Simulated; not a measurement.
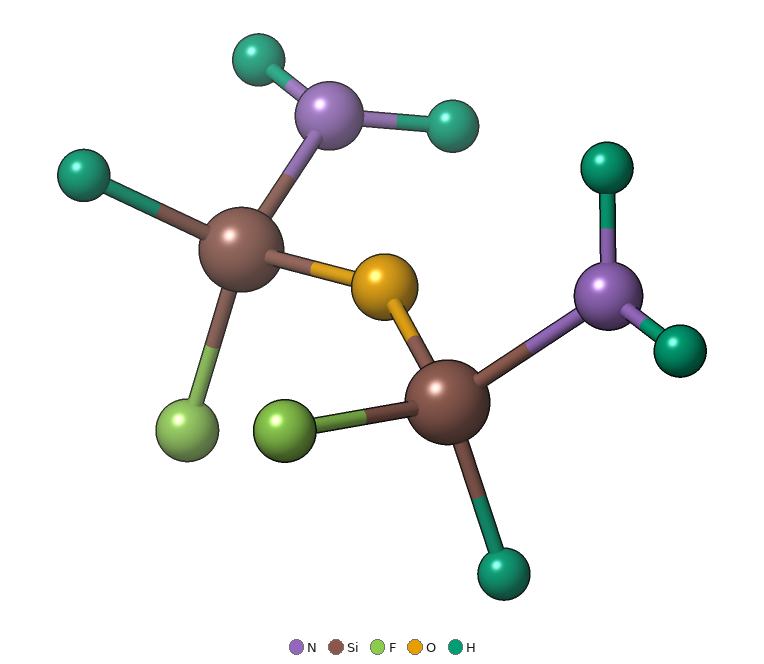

The structure as it stands in the input.

Input:

```yaml
crystal:
  periodic: [false, false, false]
  atoms:
    - {symbol: N, position_ang: [-0.039094, -1.598760, 2.109700]}
    - {symbol: Si, position_ang: [0.915010, -1.097172, 0.808667]}
    - {symbol: F, position_ang: [1.298331, -2.270361, -0.207359]}
    - {symbol: O, position_ang: [0.046422, -0.016956, -0.032788]}
    - {symbol: Si, position_ang: [-0.144430, 0.835642, -1.398820]}
    - {symbol: N, position_ang: [-1.288130, 2.037705, -1.080109]}
    - {symbol: F, position_ang: [1.298392, 1.398906, -1.794535]}
    - {symbol: H, position_ang: [-1.032940, -1.725373, 2.011917]}
    - {symbol: H, position_ang: [0.342168, -2.157934, 2.854152]}
    - {symbol: H, position_ang: [2.197506, -0.559112, 1.294390]}
    - {symbol: H, position_ang: [-0.575154, 0.012059, -2.541808]}
    - {symbol: H, position_ang: [-1.320014, 2.507169, -0.190220]}
    - {symbol: H, position_ang: [-1.677767, 2.599287, -1.818389]}
basis:
  gaussian: {orbitals: def2-SVP}
hamiltonian: {xc: {name: PBE}, dispersion: d4}
md: {timestep: 0.5 fs, n_steps: 30, ensemble: nvt_langevin, temperature: 1500, initial_velocities: maxwell_boltzmann, friction: 0.01, seed: 554}
```

It was started with:

```sh
dft run in.yaml --threads 2 --pin off --events-out ev --progress --plain --max-ram 32768MiB --backend cpu
```

Output (its end):

```
mean field -26288.15661609 eV, -966.0719368889 hartree, gradient 1.1e-5 eV, S^2 0.000000; 1 other end points of the search recorded, 0 dependent functions left out
the calculation of the forces begins
reference -26288.15665974 eV, -966.0719384931 hartree; 37, 37 occupied and 99, 99 virtual orbitals, 1523 factors
md step    30: t =    15.00 fs  T =  1059.1 K  F+E_penalty+E_count = -26288.46397034 eV  E_kin = 1.779657 eV  (28 SCF iters, 3 dispersion substeps)
Total energy: -26288.46401399 eV, -966.0832335531 hartree
Atom 0 at    -0.102598    -1.390347     2.157827 Å, force    -2.561819    -2.425046     0.529740 eV/Å
Atom 1 at     0.959668    -1.153395     0.831556 Å, force     0.010900    -1.407611    -1.885447 eV/Å
Atom 2 at     1.311390    -2.454635    -0.244205 Å, force    -0.610622     1.372612     1.340057 eV/Å
Atom 3 at     0.090592    -0.073572    -0.109658 Å, force     1.118722    -1.627766     1.672382 eV/Å
Atom 4 at    -0.155351     0.842377    -1.396018 Å, force     0.773014     2.409678    -0.971126 eV/Å
Atom 5 at    -1.269163     2.020320    -0.893082 Å, force    -2.115123     0.513584    -1.800861 eV/Å
Atom 6 at     1.287504     1.492391    -1.891797 Å, force    -0.079932    -0.232141     0.536165 eV/Å
Atom 7 at    -1.160919    -1.526842     1.872688 Å, force     2.351057     0.615720     0.430314 eV/Å
Atom 8 at     0.065097    -2.273460     2.744560 Å, force     0.107877     1.452579    -0.695085 eV/Å
Atom 9 at     2.306450    -0.843737     1.342213 Å, force     0.207688     0.414852     0.034542 eV/Å
Atom 10 at    -0.578598     0.359310    -2.683509 Å, force    -0.722657    -0.902337    -0.641160 eV/Å
Atom 11 at    -1.341975     2.628807    -0.080277 Å, force     0.147083    -0.137081     0.083835 eV/Å
Atom 12 at    -2.050119     2.200675    -1.608863 Å, force     1.373811    -0.047044     1.366644 eV/Å
Dipole moment:    -0.636336    -0.029418     0.469860 e Å
```

The run converged.

Cost: the run behind this (13 atoms in its input) took 2.8 min (wall time) on 2 threads (processor not recorded). The program was a development build.
